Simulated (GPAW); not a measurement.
**Work function of 1T-PtTe2 monolayer at several levels**

How far do functional and basis move the work function of 1T-PtTe2 monolayer? Where a layer proves gapped, the work function hangs on where the smearing puts the Fermi level, and the band edges take its place.

Calculated with GPAW 26.7.0; GPAW, PAW setups; layer in a repeated cell with vacuum, relaxation of atoms and in-plane cell, in the first sound run; inputs show where later runs differ.

## 1. The structure

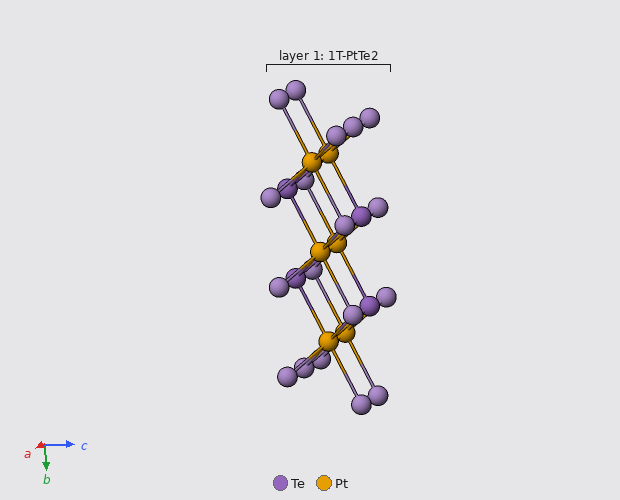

The starting structure, seen from the side, with the c axis across the page (tellurium purple, platinum orange). 1×2×1 cells are drawn. Some periodic images of atoms are drawn too.

The cell holds 3 atoms: 2 Te and 1 Pt. Cell: a = 4.020 Å, b = 4.020 Å, c = 18.448 Å, α = 90.0°, β = 90.0°, γ = 120.0°. Vacuum lies along c.

## 2. Relaxation

Forces are removed first; all later runs use this geometry.

The input, run.py:

```python
import json
import numpy as np
from ase import Atoms
from ase.filters import FrechetCellFilter
from ase.optimize import BFGS
from gpaw import GPAW, PW

slab = Atoms(
    ['Te', 'Pt', 'Te'],
    positions=[
        [2.01000, 1.16047, 8.00000],
        [0.00000, 0.00000, 9.22416],
        [-0.00000, 2.32095, 10.44833]],
    cell=[[4.02, 0.0, 0.0], [-2.01, 3.48142, 0.0], [0.0, 0.0, 18.4483]],
    pbc=[True, True, True])

slab.calc = GPAW(mode=PW(600), xc='PBE', kpts={'size': (9, 9, 1), 'gamma': True},
                 occupations={'name': 'fermi-dirac', 'width': 0.05}, nbands='160%',
                 convergence={'density': 1e-05}, maxiter=200,
                 symmetry={'tolerance': 1e-3}, txt='slab.txt')
result = {}
# The in-plane cell is free; stress needs a cell that repeats along all three vectors
path = []
opt = BFGS(FrechetCellFilter(slab, mask=[1, 1, 0, 0, 0, 1]), maxstep=0.2)
opt.attach(lambda: path.append((slab.get_potential_energy(), slab.positions.tolist(), slab.get_forces().tolist())))
result['relaxed'] = bool(opt.run(fmax=0.02, steps=45))
result['path'] = path
result['cell'] = slab.cell.tolist()
print('in-plane lattice', slab.cell.cellpar().round(4)[[0, 1, 5]])
energy = slab.get_potential_energy()
fermi = slab.calc.get_fermi_level()
v = slab.calc.get_electrostatic_potential().mean((0, 1)) - fermi
n = slab.calc.get_pseudo_density().mean((0, 1))
L = slab.cell[2, 2]
z = np.arange(len(v)) * L / len(v)
low, high = slab.positions[:, 2].min(), slab.positions[:, 2].max()
below, above = np.interp([low - 5.8, high + 5.8], z, v)
slopes = [np.interp(x, z, np.gradient(v, z)) for x in (low - 5.8, high + 5.8)]
eps = np.array([[slab.calc.get_eigenvalues(k, s) for k in range(len(slab.calc.get_ibz_k_points()))]
                for s in range(slab.calc.get_number_of_spins())]) - fermi
top, bottom = eps[eps < 0].max(), eps[eps > 0].min()
dipole = slab.get_dipole_moment()[2]
print(f'energy {energy:.4f} eV, Fermi level {fermi:.4f} eV, dipole {dipole:.5f} e A')
print(f'potential 5.8 A off the faces, from the Fermi level: lower {below:.4f} eV, upper {above:.4f} eV')
print(f'slope of the potential there: lower {slopes[0]:.5f}, upper {slopes[1]:.5f} eV/A')
print(f'nearest levels on the mesh: {top:.4f} and {bottom:.4f} eV')
print('magnetic moment', round(slab.get_magnetic_moment(), 3))
result.update(energy=energy, fermi=fermi, dipole=dipole, below=below, above=above, slopes=slopes, edges=[top, bottom],
              z=z.tolist(), v=v.tolist(), n=n.tolist(), positions=slab.positions.tolist(),
              forces=slab.get_forces(apply_constraint=False).tolist(), moments=slab.get_magnetic_moments().tolist())
json.dump(result, open('result.json', 'w'))
```

Started as:

```bash
> OMP_NUM_THREADS=1 OPENBLAS_NUM_THREADS=1 python run.py
```

Log:

```text
Step          Energy          fmax
BFGS:    0      -13.655730        1.933223
BFGS:    1      -13.791585        1.365875
BFGS:    2      -13.912136        0.400879
BFGS:    3      -13.920694        0.328156
BFGS:    4      -13.930199        0.402112
BFGS:    5      -13.942370        0.367847
BFGS:    6      -13.951449        0.199208
BFGS:    7      -13.954280        0.054358
BFGS:    8      -13.954555        0.006959
in-plane lattice [  4.0138   4.0138 120.    ]
energy -13.9545 eV, Fermi level -0.7455 eV, dipole -0.00018 e A
potential 5.8 A off the faces, from the Fermi level: lower 4.4372 eV, upper 4.4363 eV
slope of the potential there: lower 0.00027, upper 0.00018 eV/A
nearest levels on the mesh: -0.3348 and 0.3947 eV
magnetic moment 0.0
```

Elapsed: 6.2 min, on 1 thread of Arm Neoverse V2, shared host; peak memory 0.38 GiB.

This step gave:

- dipole along the normal: -1.85e-4 e·Å
- levels nearest the Fermi level on the mesh: -0.3348, 0.3947 eV from the Fermi level

Table of electrostatic potential energy of an electron (without an applied field's), less the Fermi level, planar mean by z:

```
z (Å)  electrostatic potential energy of an electron (without an applied field's), less the Fermi level, planar mean (eV)
    0                                                                                                                4.44
    2                                                                                                                4.44
    4                                                                                                                4.44
    6                                                                                                                4.08
    8                                                                                                               -14.9
   10                                                                                                               -7.97
   12                                                                                                                3.27
   14                                                                                                                4.43
   16                                                                                                                4.44
   18                                                                                                                4.44
```

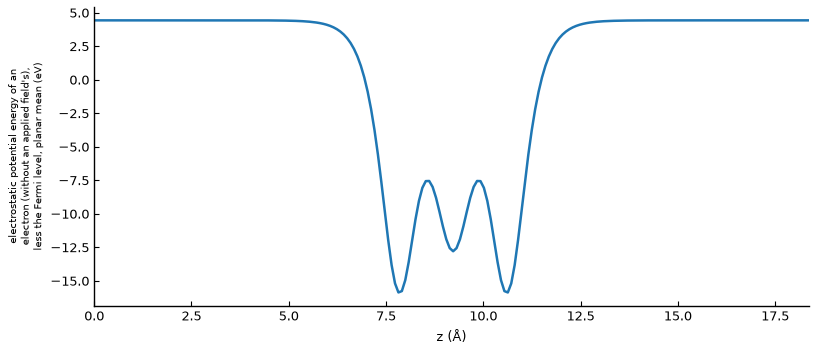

Electrostatic potential energy of an electron (without an applied field's), less the Fermi level, planar mean against z.

The pseudo valence density, planar mean oscillates, so the rows of the table below give means over windows of 1 Å about each position, cut where the curve ends. Its maxima inside the range that stand out by 2 % of the span (Å: e/Å³): 7.4: 0.233, 9.3: 1.20, 11.1: 0.233. Its minima: 7.7: 0.112, 10.7: 0.112.

Table of pseudo valence density, planar mean by z; means over each step:

```
z (Å)  pseudo valence density, planar mean (e/Å³)
    4                                      9.9e-5
    5                                     0.00131
    6                                      0.0186
    7                                       0.155
    8                                       0.239
    9                                       0.894
   10                                       0.458
   11                                       0.177
   12                                      0.0591
   13                                     0.00429
   14                                      3.1e-4
   15                                      2.4e-5
```

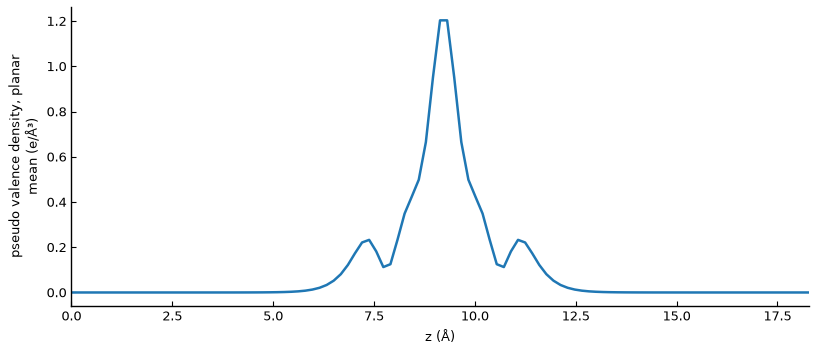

Pseudo valence density, planar mean, plotted against z.

The relaxation lowered the energy of the cell by 0.299 eV (energies extrapolated to zero smearing; the optimiser's log prints free energies). The largest force left on a free atom is 0.0070 eV/Å.

## 3. Plane waves, PBE

With the geometry fixed, the planar mean of the potential gives the vacuum level on each side.

This step: GPAW, PAW setups; slab in vacuum (GPAW 26.7.0).

The cell differs from the one that the last finished run ended in (c 18.448 → 18.778 Å).

run.py: that of step 2 with these lines changed.

```diff
@@ -3,4 +3,2 @@
 from ase import Atoms
-from ase.filters import FrechetCellFilter
-from ase.optimize import BFGS
 from gpaw import GPAW, PW
@@ -10,21 +8,14 @@
     positions=[
-        [2.01000, 1.16047, 8.00000],
-        [0.00000, 0.00000, 9.22416],
-        [-0.00000, 2.32095, 10.44833]],
-    cell=[[4.02, 0.0, 0.0], [-2.01, 3.48142, 0.0], [0.0, 0.0, 18.4483]],
-    pbc=[True, True, True])
+        [2.00688, 1.15867, 8.00000],
+        [-0.00000, -0.00000, 9.38908],
+        [0.00000, 2.31734, 10.77817]],
+    cell=[[4.01375, 0.0, 0.0], [-2.00688, 3.47601, 0.0], [0.0, 0.0, 18.7782]],
+    pbc=[True, True, False])
 
-slab.calc = GPAW(mode=PW(600), xc='PBE', kpts={'size': (9, 9, 1), 'gamma': True},
+slab.calc = GPAW(mode=PW(400), xc='PBE', kpts={'size': (9, 9, 1), 'gamma': True},
                  occupations={'name': 'fermi-dirac', 'width': 0.05}, nbands='160%',
                  convergence={'density': 1e-05}, maxiter=200,
+                 poissonsolver={'dipolelayer': 'xy'},
                  symmetry={'tolerance': 1e-3}, txt='slab.txt')
 result = {}
-# The in-plane cell is free; stress needs a cell that repeats along all three vectors
-path = []
-opt = BFGS(FrechetCellFilter(slab, mask=[1, 1, 0, 0, 0, 1]), maxstep=0.2)
-opt.attach(lambda: path.append((slab.get_potential_energy(), slab.positions.tolist(), slab.get_forces().tolist())))
-result['relaxed'] = bool(opt.run(fmax=0.02, steps=45))
-result['path'] = path
-result['cell'] = slab.cell.tolist()
-print('in-plane lattice', slab.cell.cellpar().round(4)[[0, 1, 5]])
 energy = slab.get_potential_energy()
```

Log:

```text
energy -13.8978 eV, Fermi level -0.8093 eV, dipole -0.00095 e A
potential 5.8 A off the faces, from the Fermi level: lower 4.4336 eV, upper 4.4387 eV
slope of the potential there: lower 0.00003, upper -0.00003 eV/A
nearest levels on the mesh: -0.3347 and 0.3947 eV
magnetic moment 0.0
```

It took 25 s on 1 thread; peak memory 0.21 GiB.

Numbers from this step:

| Property | Result |
| --- | --- |
| dipole along the normal | -9.46e-4 e·Å |
| levels nearest the Fermi level on the mesh | -0.3347, 0.3947 eV from the Fermi level |
| upper work function | 4.439 eV |
| lower work function | 4.434 eV |
| upper ionisation energy | 4.773 eV |

The electrostatic potential energy of an electron (without an applied field's), less the Fermi level, planar mean by z:

```
z (Å)  electrostatic potential energy of an electron (without an applied field's), less the Fermi level, planar mean (eV)
    0                                                                                                                4.44
    1                                                                                                                4.43
    2                                                                                                                4.43
    3                                                                                                                4.43
    4                                                                                                                4.43
    5                                                                                                                4.42
    6                                                                                                                4.20
    7                                                                                                                1.18
    8                                                                                                               -15.8
    9                                                                                                               -9.39
   10                                                                                                               -7.60
   11                                                                                                               -13.2
   12                                                                                                                2.63
   13                                                                                                                4.31
   14                                                                                                                4.43
   15                                                                                                                4.44
   16                                                                                                                4.44
   17                                                                                                                4.44
   18                                                                                                                4.44
```

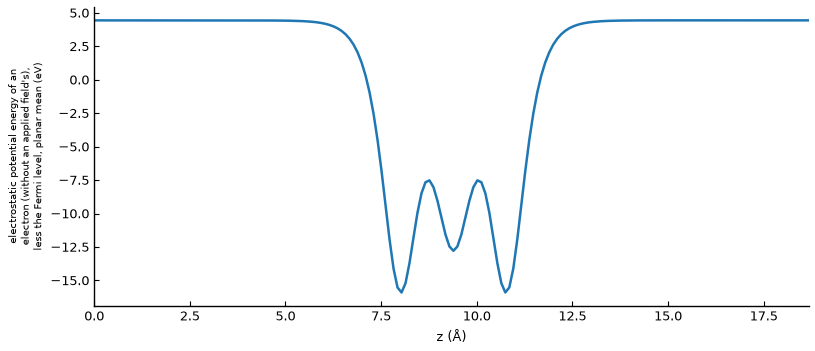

Electrostatic potential energy of an electron (without an applied field's), less the Fermi level, planar mean against z.

The pseudo valence density, planar mean oscillates, so the rows of the table below give means over windows of 2 Å about each position, cut where the curve ends. Its maxima inside the range that stand out by 2 % of the span (Å: e/Å³): 7.5: 0.235, 9.4: 1.24, 11.3: 0.235. Its minima: 7.9: 0.106, 10.8: 0.106.

Table of pseudo valence density, planar mean by z; means over each step:

```
z (Å)  pseudo valence density, planar mean (e/Å³)
    4                                      1.2e-4
    6                                      0.0244
    8                                       0.279
   10                                       0.602
   12                                      0.0962
   14                                      9.7e-4
   16                                      5.7e-6
```

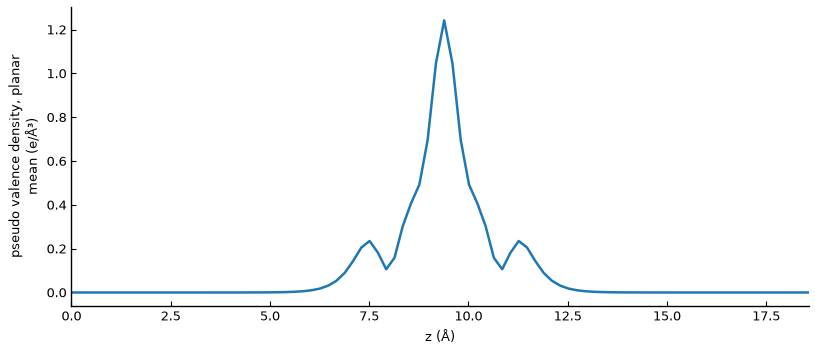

Pseudo valence density, planar mean, plotted against z.

The layer is gapped, so the Fermi level lies somewhere inside the gap, set by smearing and numerics, and these work functions are no property of the material; the band edges below the vacuum level are. The potential is flat to 3.0e-5 eV/Å where it is read, so the vacuum is wide enough.

## 4. Self-consistent run: xc = "revPBE"

The same geometry under revPBE, to see how far the functional moves the levels against the vacuum.

run.py: that of step 3 with these lines changed.

```diff
@@ -14,3 +14,3 @@
 
-slab.calc = GPAW(mode=PW(400), xc='PBE', kpts={'size': (9, 9, 1), 'gamma': True},
+slab.calc = GPAW(mode=PW(400), xc='revPBE', kpts={'size': (9, 9, 1), 'gamma': True},
                  occupations={'name': 'fermi-dirac', 'width': 0.05}, nbands='160%',
```

Log:

```text
energy -12.8568 eV, Fermi level -0.7089 eV, dipole -0.00094 e A
potential 5.8 A off the faces, from the Fermi level: lower 4.3251 eV, upper 4.3302 eV
slope of the potential there: lower 0.00002, upper -0.00002 eV/A
nearest levels on the mesh: -0.3486 and 0.4095 eV
magnetic moment 0.0
```

The job ended after 25 s (1 thread; peak memory 0.21 GiB).

This step gave:

```
dipole along the normal                    : -9.44e-4 e·Å
levels nearest the Fermi level on the mesh : -0.3486, 0.4095 eV from the Fermi level
upper work function                        : 4.330 eV
lower work function                        : 4.325 eV
upper ionisation energy                    : 4.679 eV
```

The electrostatic potential energy of an electron (without an applied field's), less the Fermi level, planar mean by z:

```
z (Å)  electrostatic potential energy of an electron (without an applied field's), less the Fermi level, planar mean (eV)
    0                                                                                                                4.33
    2                                                                                                                4.33
    4                                                                                                                4.32
    6                                                                                                                4.10
    8                                                                                                               -15.9
   10                                                                                                               -7.67
   12                                                                                                                2.54
   14                                                                                                                4.32
   16                                                                                                                4.33
   18                                                                                                                4.33
```

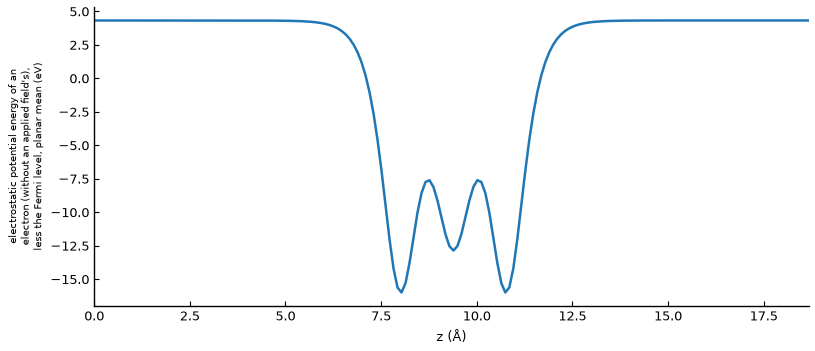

Electrostatic potential energy of an electron (without an applied field's), less the Fermi level, planar mean, plotted against z.

The pseudo valence density, planar mean oscillates, so the rows of the table below give means over windows of 1 Å about each position, cut where the curve ends. Its maxima inside the range that stand out by 2 % of the span (Å: e/Å³): 7.5: 0.235, 9.4: 1.24, 11.3: 0.235. Its minima: 7.9: 0.106, 10.8: 0.106.

The pseudo valence density, planar mean by z; means over each step:

```
z (Å)  pseudo valence density, planar mean (e/Å³)
    4                                      6.8e-5
    5                                      8.6e-4
    6                                      0.0123
    7                                       0.127
    8                                       0.206
    9                                       0.784
   10                                       0.601
   11                                       0.184
   12                                      0.0850
   13                                     0.00667
   14                                      4.8e-4
   15                                      3.9e-5
```

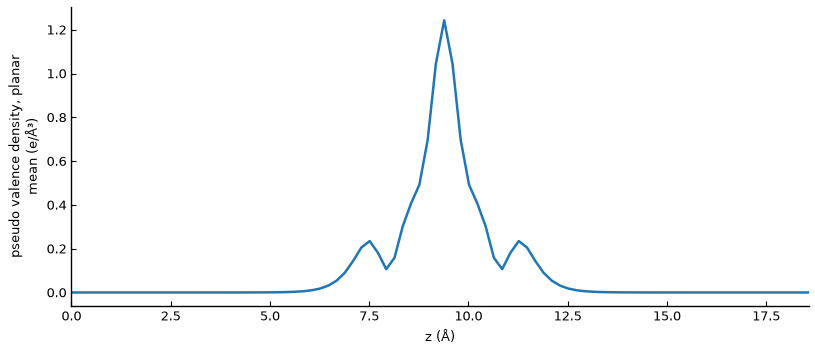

Pseudo valence density, planar mean, plotted against z.

Force by atom:

```
atom  x (eV/Å)  y (eV/Å)  z (eV/Å)   size
 Te1     0.000     0.000    -0.144  0.144
 Pt2     0.000     0.000     0.000  0.000
 Te3     0.000     0.000     0.144  0.144
```

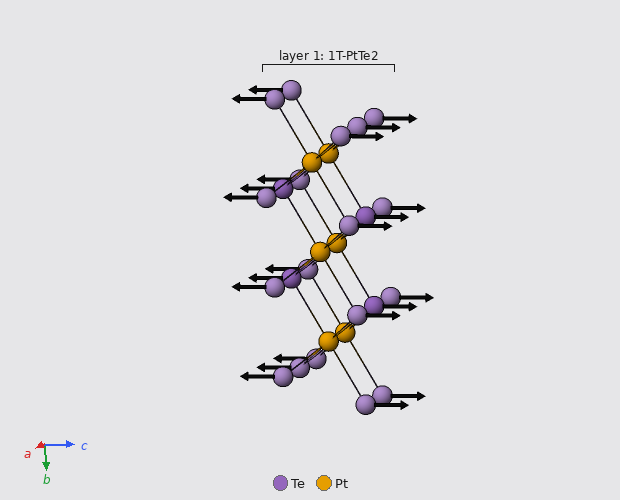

Force as arrows, the longest 0.144 eV/Å. 1×2×1 cells are drawn. Some periodic images of atoms are drawn too.

The highest filled level lies 0.349 eV under the Fermi level, so the ionisation energy from the upper face is 4.330 + 0.349 = 4.679 eV, against 4.773 eV in the base run.

(Part 1 of 2 ends here.)

[Logs are printed without paths, hosts, clocks, repeated set-up lines and the standing remarks that a program may print on its own settings, such as how far it seeks lower states.]

[Hosts, paths, dates, database ids (printed as entryN), source tags and the programs' standing remarks are cut or masked in the printed files.]
